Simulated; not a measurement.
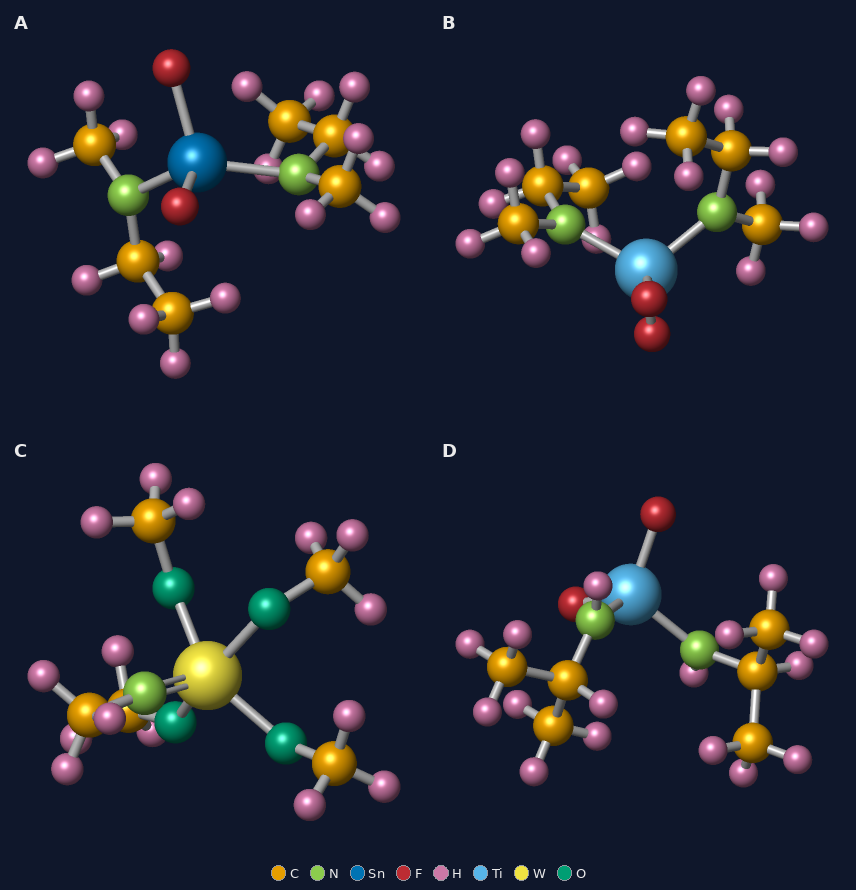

(Drawn from a calculation with the program.)

Charge 0, singlet.

Which panel belongs to which SMILES?
(1) C[N]=[W]([O]C)([O]C)([O]C)[O]C
(2) CC(C)[NH][Ti]([F])([F])[NH]C(C)C
(3) CC[N](C)[Ti]([F])([F])[N](C)CC
(4) CC[N](C)[Sn]([F])([F])[N](C)CC

Answer. A is (4), B is (3), C is (1), D is (2).

Cost: 4 timed runs behind this (inputs of 26 to 27 atoms) took 19 to 51 s of wall time each, on one NVIDIA H100 GPU, with 11 threads of AMD EPYC 7R13. The hosts were shared, and the program was a development build.
